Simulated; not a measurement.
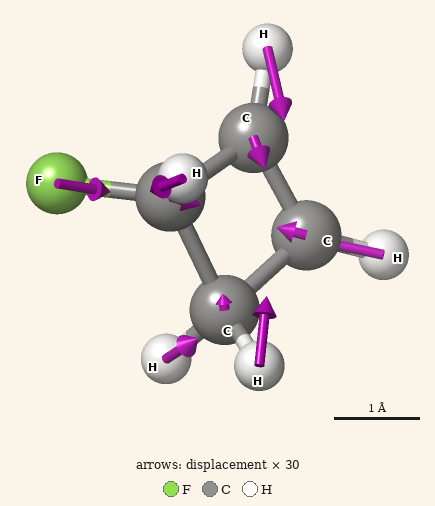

This is a relaxation of C4H5F. The starting structure is drawn; purple arrows show the displacements, magnified 30 times. The two geometries are superimposed by the best rigid fit.

Style: ball-and-stick. Shown at a tilt.

The start comes from PBE-D4/def2-SVP.

Theory: RKS PBE0-D4/def2-TZVP.

Input
```yaml
crystal:
  periodic: [false, false, false]
  atoms:
    - {symbol: F, position_ang: [-1.783726, 0.719323, -0.830321]}
    - {symbol: C, position_ang: [-0.424946, 0.552889, -0.626653]}
    - {symbol: C, position_ang: [0.137326, -0.843428, -0.792303]}
    - {symbol: C, position_ang: [0.637832, -0.863125, 0.465150]}
    - {symbol: C, position_ang: [0.040740, 0.473981, 0.865683]}
    - {symbol: H, position_ang: [0.105663, 1.335668, -1.217103]}
    - {symbol: H, position_ang: [0.173151, -1.535535, -1.647277]}
    - {symbol: H, position_ang: [1.289743, -1.567384, 1.006894]}
    - {symbol: H, position_ang: [-0.825241, 0.409054, 1.556045]}
    - {symbol: H, position_ang: [0.732458, 1.267358, 1.222884]}
basis:
  gaussian: {orbitals: def2-TZVP}
hamiltonian: {xc: pbe0, dispersion: d4}
relax: {f_tol: 0.005, max_steps: 150}
```

What happened in the run?

The largest moves after the best rigid fit, 0.035 Å, are those of H7 and H8. By element the largest moves are H 0.035 Å, F 0.027 Å, C 0.015 Å. Some distances before and after: C2–H6 1.115 → 1.094 Å, C3–C4 1.354 → 1.334 Å, C3–H7 1.101 → 1.083 Å, C2–C5 1.565 → 1.551 Å. Over 7 geometry steps the energy falls by 4.75 kJ/mol. Largest force component: 0.63 eV/Å at the start, 0.0029 eV/Å at the end.

Run time: the PBE0-D4/def2-TZVP relaxation behind this (10 atoms in its input) took 47 s of wall time on 2 threads (processor not recorded). The program was a development build.
